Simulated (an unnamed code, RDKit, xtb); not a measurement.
# C5H8OS: ranking a sample of isomers, part 2 of 2

A sample of isomers of C5H8OS is drawn. Aim: find which of them has the lowest free energy at 298.15 K, then its properties. The sample is small against all isomers, and the most stable one of this formula need not be in it.

xtb, the unnamed code and PySCF; isolated molecules. The steps go on from the part before.

### Step 10. c958a at MP2/def2-TZVPP

The input, input.yaml:

```yaml
crystal:
  periodic: [false, false, false]
  atoms:
    - {symbol: C, position_ang: [0.184809, -0.953080, 0.399527]}
    - {symbol: C, position_ang: [0.417481, 0.526039, 0.170477]}
    - {symbol: C, position_ang: [1.488481, 1.199554, 1.037191]}
    - {symbol: C, position_ang: [0.955703, 2.630670, 1.152753]}
    - {symbol: C, position_ang: [-0.549463, 2.453212, 1.031761]}
    - {symbol: O, position_ang: [-0.801818, 1.252732, 0.491337]}
    - {symbol: S, position_ang: [-1.717562, 3.510837, 1.451070]}
    - {symbol: H, position_ang: [1.089475, -1.521858, 0.132388]}
    - {symbol: H, position_ang: [-0.648005, -1.318562, -0.219307]}
    - {symbol: H, position_ang: [-0.054186, -1.150558, 1.456148]}
    - {symbol: H, position_ang: [0.618796, 0.714146, -0.900488]}
    - {symbol: H, position_ang: [2.491078, 1.129587, 0.590814]}
    - {symbol: H, position_ang: [1.522752, 0.718082, 2.028577]}
    - {symbol: H, position_ang: [1.293436, 3.262624, 0.311956]}
    - {symbol: H, position_ang: [1.219965, 3.157317, 2.078866]}
basis:
  gaussian:
    orbitals: def2-TZVPP
correlation:
  method: mp2
  frozen_orbitals: {S: 5, O: 1, H: 0, C: 1}
```

On the command line:

```bash
$ dft run input.yaml --threads 4 --pin off --max-ram 7830MiB --events-out events.jsonl --progress --plain --runs-dir runs
```

What it wrote:

```text
Warning: RAYON_NUM_THREADS=4 ignored (pool sized by the plan → 4); use --threads N
Functional definition: HF
  name "HF"
  exchange = exact_x
  correlation = 0
2025 factors; integrals over basis functions are off by at most 1.1e-3 eV
mean field evaluation 1: about -18131.6316 eV, gradient 3.9e1 eV
mean field evaluation 2: about -18132.0289 eV, gradient 3.9e1 eV
mean field evaluation 4: about -18136.2695 eV, gradient 5.8e0 eV
mean field evaluation 8: about -18136.3670 eV, gradient 3.9e-1 eV
mean field evaluation 16: about -18136.3678 eV, gradient 2.1e-6 eV
mean field -18136.36777757 eV, -666.4992225540 hartree, gradient 2.1e-6 eV, S^2 0.000000; 0 other end points of the search recorded, 0 dependent functions left out
11 core orbitals not correlated: weight in the atoms' cores, before any rotation towards them, 1.000 or more for the frozen orbitals, at most 0.000 for the correlated occupied ones
reference -18136.36777757 eV, -666.4992225540 hartree; 20, 20 occupied and 309, 309 virtual orbitals, 2025 factors
second order -33.66964995 eV of doubles, -0.00000000 eV of singles
Total energy: -18170.03742752 eV, -667.7365593675 hartree
```

Run time: 7.5 s. Hardware: 4 threads of Arm Neoverse V2, shared host; peak memory 1.2 GiB.

### Step 11. c001a at CCSD(T)/def2-SVP

The input, input.yaml:

```yaml
crystal:
  periodic: [false, false, false]
  atoms:
    - {symbol: C, position_ang: [1.703218, 1.849253, -2.732642]}
    - {symbol: C, position_ang: [1.768745, 0.854349, -1.585988]}
    - {symbol: C, position_ang: [0.777815, -0.304448, -1.706298]}
    - {symbol: C, position_ang: [-0.583436, 0.220109, -1.233674]}
    - {symbol: C, position_ang: [-0.354297, 0.969852, 0.082776]}
    - {symbol: O, position_ang: [0.961032, 1.759450, -3.678754]}
    - {symbol: S, position_ang: [1.297771, 1.796708, -0.045993]}
    - {symbol: H, position_ang: [2.404124, 2.717289, -2.624703]}
    - {symbol: H, position_ang: [2.812808, 0.521048, -1.465105]}
    - {symbol: H, position_ang: [0.734414, -0.661787, -2.746681]}
    - {symbol: H, position_ang: [1.111700, -1.139004, -1.068743]}
    - {symbol: H, position_ang: [-1.313421, -0.594655, -1.098685]}
    - {symbol: H, position_ang: [-0.988655, 0.905890, -1.993112]}
    - {symbol: H, position_ang: [-1.121261, 1.733369, 0.277077]}
    - {symbol: H, position_ang: [-0.323366, 0.282958, 0.942805]}
basis:
  gaussian:
    orbitals: def2-SVP
correlation:
  method: ccsd_t
  frozen_orbitals: {S: 5, O: 1, H: 0, C: 1}
```

On the command line:

```bash
$ dft run input.yaml --threads 4 --pin off --max-ram 7830MiB --events-out events.jsonl --progress --plain --runs-dir runs
```

What it wrote (excerpt; [...] marks lines left out):

```text
Warning: RAYON_NUM_THREADS=4 ignored (pool sized by the plan → 4); use --threads N
[... 2 set-up lines as earlier in the session ...]
[...]
1435 factors; integrals over basis functions are off by at most 1.3e-3 eV
[...]
mean field -18124.25255538 eV, -666.0539963506 hartree, gradient 2.2e-6 eV, S^2 0.000000; 0 other end points of the search recorded, 0 dependent functions left out
11 core orbitals not correlated: weight in the atoms' cores, before any rotation towards them, 1.000 or more for the frozen orbitals, at most 0.000 for the correlated occupied ones
reference -18124.25255538 eV, -666.0539963506 hartree; 20, 20 occupied and 111, 111 virtual orbitals, 1435 factors
second order -27.18074359 eV of doubles, -0.00000000 eV of singles
cycle   1  -27.95197377 eV  change   -7.7e-1 eV  update   1.3e-1
[...]
cycle   9  -28.89208427 eV  change   -1.6e-5 eV  update   3.2e-5
perturbative correction -1.01299665 eV, -0.0372269402 hartree
Total energy: -18154.15763630 eV, -667.1529878039 hartree
```

Run time: 21 s. Hardware: 4 threads of Arm Neoverse V2, shared host; peak memory 1.2 GiB.

### Step 12. The ranking

Energies in kcal/mol from c958a; G adds the thermal terms to the CCSD(T)/def2-SVP + MP2/def2-TZVPP - MP2/def2-SVP energy. The columns left of the relaxed level are at the tight-binding geometries.

```tsv
label	SMILES	spin	GFN2-xTB	HF/STO-3G	r2SCAN-D4/def2-SVP	B3LYP/def2-SVP	HF/def2-SVP	MP2/def2-SVP	CCSD(T)/def2-SVP + MP2/def2-TZVPP - MP2/def2-SVP	G	share at equilibrium	T1
c958a	C[C@@H]1CCC(=S)O1	singlet	0.0	0.0	0.0	0.0	0.0	0.0	0.0	0.0	59.3 %	0.015
c001a	O=C[C@@H]1CCCS1	singlet	14.6	3.6	4.5	4.6	1.7	0.5	1.0	0.3	38.7 %	0.012
c869a	O=C[C@@H]1CCSC1	singlet	16.9	2.4	7.9	7.3	3.5	3.5	3.3	2.0	1.9 %	0.012
```

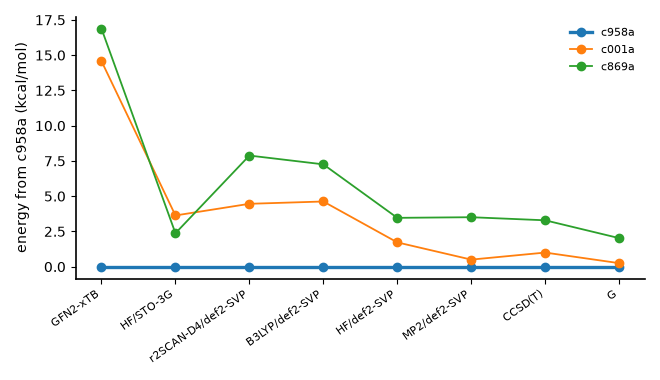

The finalists at each level, measured from c958a.

Lowest found: c958a, `C[C@@H]1CCC(=S)O1`, a singlet. Bond lengths: C1–C2 1.515 Å, C2–C3 1.534 Å, C3–C4 1.531 Å, C4–C5 1.520 Å, C2–O6 1.455 Å, C5–O6 1.340 Å, C5–S7 1.631 Å, C1–H8 1.101 Å, C1–H9 1.100 Å, C1–H10 1.101 Å, C2–H11 1.106 Å, C3–H12 1.100 Å, C3–H13 1.103 Å, C4–H14 1.105 Å, C4–H15 1.098 Å. Some angles: C1–C2–C3 116.8°, C1–C2–O6 109.0°, C3–C2–O6 104.0°, C2–C3–C4 102.1°, C3–C4–C5 103.3°, C4–C5–O6 108.8°, C4–C5–S7 127.8°, O6–C5–S7 123.3°, C2–O6–C5 112.2°, C1–C2–H11 109.9°.

```xyz
15

C     0.1848   -0.9531    0.3995
C     0.4175    0.5260    0.1705
C     1.4885    1.1996    1.0372
C     0.9557    2.6307    1.1528
C    -0.5495    2.4532    1.0318
O    -0.8018    1.2527    0.4913
S    -1.7176    3.5108    1.4511
H     1.0895   -1.5219    0.1324
H    -0.6480   -1.3186   -0.2193
H    -0.0542   -1.1506    1.4561
H     0.6188    0.7141   -0.9005
H     2.4911    1.1296    0.5908
H     1.5228    0.7181    2.0286
H     1.2934    3.2626    0.3120
H     1.2200    3.1573    2.0789
```

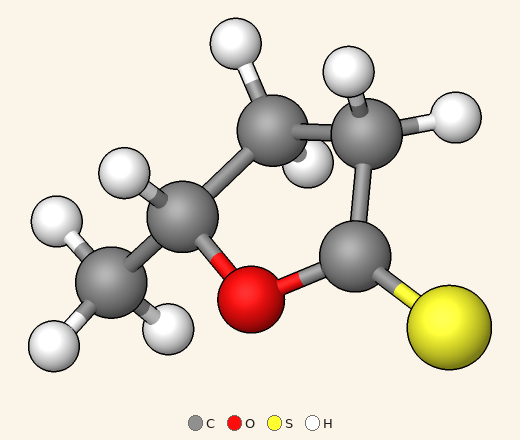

The lowest structure found, seen from a chosen angle (carbon grey, oxygen red, sulfur yellow, hydrogen white).

### Step 13. Outcome

This closing draws on all 2 parts.

```
                                 quantity                                                                     value
                   lowest structure found                                                C[C@@H]1CCC(=S)O1, singlet
                            next finalist                        O=C[C@@H]1CCCS1, singlet, 0.3 kcal/mol higher in G
share at equilibrium, among the finalists                                                                    59.3 %
                                   funnel  34 starts, 33 minima at GFN2-xTB, 13 screening runs, 3 relaxed, 3 ranked
```

What this shows: The search ends on `C[C@@H]1CCC(=S)O1`. Its margin of 0.3 kcal/mol is inside the likely error of CCSD(T)/def2-SVP + MP2/def2-TZVPP - MP2/def2-SVP with harmonic terms (about 1.5 kcal/mol), so the order of the first two is not settled. GFN2-xTB, HF/STO-3G, r2SCAN-D4/def2-SVP, B3LYP/def2-SVP, HF/def2-SVP and MP2/def2-SVP already put its bonding pattern lowest among the structures in one piece. 2 minima inside the window were never screened. Lowest found is not proven lowest: the search is finite, and each finalist counts with one conformer. Only 14 drawn patterns were tried, so whole families of isomers are missing, and the result ranks this sample alone. The lowest isomer need not be the one that is made and kept in a bottle, which depends on barriers.
